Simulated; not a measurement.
System: FrF.

Input file:

```
crystal:
  lattice:
    - [0.0, 3.3235543836, 3.3235543836]
    - [3.3235543836, 0.0, 3.3235543836]
    - [3.3235543836, 3.3235543836, 0.0]
  atoms:
    - { symbol: Fr, position: [0.0, 0.0, 0.0] }
    - { symbol: F, position: [0.2199117305, 0.2800882695, 0.2800882695] }
basis:
  ecutwfc: 600
  ecutrho_ratio: 5
kpoints:
  mp_grid: { grid: [6, 6, 6] }
hamiltonian:
  xc: pbesol
scf:
  occupations: { method: gaussian, width: 0.05 }
output:
  forces: true
  stress: true
  eigenvalues: true
  write_density: true
  write_potential: true
  elf: true
  volumetric_format: npy
```

Launched as:

```sh
dft run input.yaml --threads 4 --pin off --max-ram 4096MiB --backend cpu --events-out ev --progress --plain --runs-dir out
```

Below, planes, directions and counts refer to the conventional cell (a = 4.70 Å, b = 4.70 Å, c = 6.65 Å, α = 90.00°, β = 90.00°, γ = 90.00°).

Space group Imm2; started from the zincblende prototype, which need not be the ambient phase; changed on purpose from its base cell (atom 2 (F) moved 0.2 A along x).

The calculation used DFT PBEsol, scalar-relativistic, plane waves, PAW.

What can the converged electron localisation function tell about the bonding?

Fr–F (3.00 Å): the ELF is about 0.15 at the midpoint and 0.05 at its lowest between the atoms: no shared electron pair shows on this line.

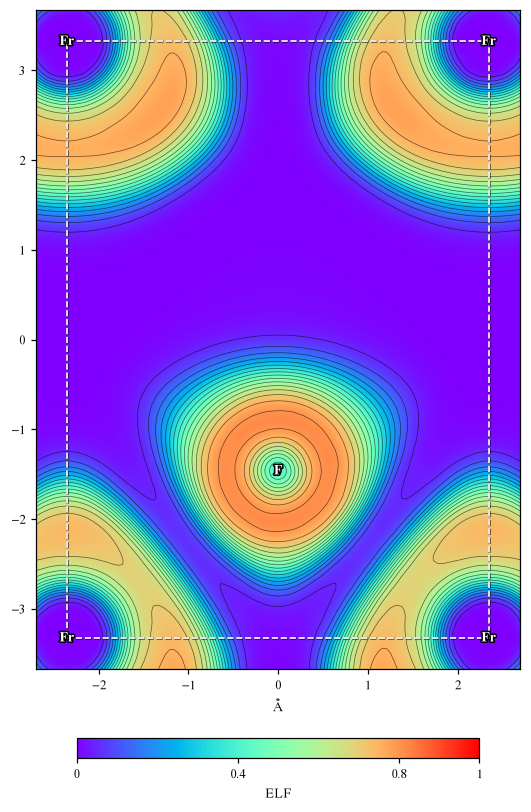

Computed electron localisation function on the (010) plane of the conventional cell. 

In a PAW calculation such maps are meaningful between the atoms, not at the nuclei.

Timing: a run of the PBEsol single point behind this (2 atoms in its input) needed 4.5 s of wall time on 4 threads of Arm Neoverse V1, with a peak memory of 0.53 GiB. The host was shared with other jobs. The program was a development build.
